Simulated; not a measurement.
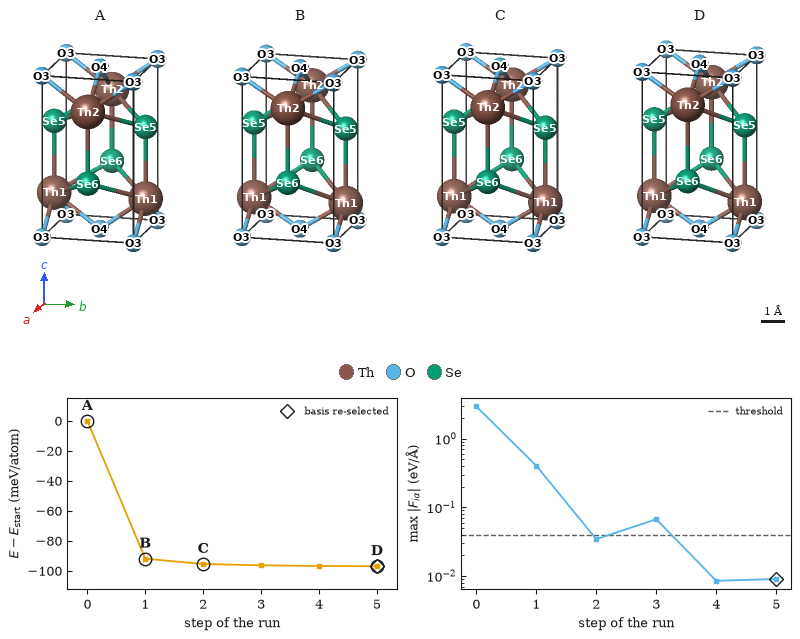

Frames of a relaxation of solid ThSeO (built on the PbFCl type) (coarse preliminary run), marked on the history of the run. A ball-and-stick model of the cell of the calculation, seen slightly off an axis.

Level of theory: DFT PBE, scalar-relativistic, plane waves, PAW.

The input:
```yaml
crystal:
  lattice:
    - [4.1255772605, 0.0, 0.0]
    - [0.0, 4.1255772605, 0.0]
    - [0.0, 0.0, 7.2734629755]
  atoms:
    - { symbol: Th, position: [0.5, 0.0, 0.2058] }
    - { symbol: Th, position: [0.0, 0.5, 0.7942] }
    - { symbol: O, position: [0.0, 0.0, 0.0] }
    - { symbol: O, position: [0.5, 0.5, 0.0] }
    - { symbol: Se, position: [0.5, 0.0, 0.6497] }
    - { symbol: Se, position: [0.0, 0.5, 0.3503] }
basis:
  ecutwfc: 420
  ecutrho_ratio: 4
kpoints:
  mp_grid: { grid: [6, 6, 4] }
hamiltonian:
  xc: pbe
scf:
  occupations: { method: gaussian, width: 0.05 }
output:
  forces: true
  stress: true
  eigenvalues: true
relax:
  f_tol: 0.04
  max_steps: 40
  cell: { stress_tol: 0.4, fix: [volume] }
```

Command:
```bash
dft run input.yaml --threads 4 --pin off --max-ram 8192MiB --backend cpu --events-out ev --progress --plain --runs-dir out
```

**What happens along the run?**

Over 4 accepted moves (5 points after the start) the energy falls by 96.8 meV per atom. The largest force component goes from 3 to 0.009 eV/Å. Pressure: −9.04 GPa at the start and −5.71 GPa at the end. At 1 point the geometry stayed and the basis and grid were re-selected for the new cell (energy shift of 0.1 meV per atom at most each time). The largest moves relative to the cell, 0.19 Å, are those of Th1 and Th2. Th2 goes along +c. By element the largest moves are Th 0.19 Å, Se 0.04 Å. O stays in place. The drawn cell changes at constant volume: a = b 4.126 → 4.081 Å (−1.1 %), c 7.273 → 7.433 Å (+2.2 %). Near-neighbour distances that change, for instance: Th1–Se5 3.229 → 3.444 Å, Th1–O3 2.549 → 2.443 Å, Th1–Se6 3.101 → 3.166 Å, Th1–Se5 (another image) 4.045 → 3.989 Å. Among the angles between lasting bonds that change: Th1–Se6–Th1 140.4° → 131.4°, Th1–O3–Th1 108.1° → 113.3°, Th1–Se6–Th2 109.8° → 114.3°. The space group stays P4/nmm (No. 129). The run took 19 s on 4 threads of Arm Neoverse V1, on a shared host, peak memory 0.57 GiB. From step 0 to 1: Th atoms move most (0.19 Å), energy −91.8 meV per atom. From step 1 to 2: Th atoms move most (0.02 Å), energy −3.5 meV per atom. From step 2 to 5: Se atoms move most (0.02 Å), energy −1.5 meV per atom.

```json
{"step": "0", "E − E(0), meV/atom": "0.00", "largest force component, eV/Å": "2.9544", "pressure, GPa": "-9.04", "note": ""}
{"step": "1", "E − E(0), meV/atom": "-91.82", "largest force component, eV/Å": "0.4048", "pressure, GPa": "-6.08", "note": ""}
{"step": "2", "E − E(0), meV/atom": "-95.35", "largest force component, eV/Å": "0.0343", "pressure, GPa": "-6.46", "note": ""}
{"step": "3", "E − E(0), meV/atom": "-96.22", "largest force component, eV/Å": "0.0671", "pressure, GPa": "-6.29", "note": ""}
{"step": "4", "E − E(0), meV/atom": "-96.68", "largest force component, eV/Å": "0.0085", "pressure, GPa": "-5.71", "note": ""}
{"step": "5", "E − E(0), meV/atom": "-96.83", "largest force component, eV/Å": "0.0090", "pressure, GPa": "-5.71", "note": "same geometry, new basis"}
```
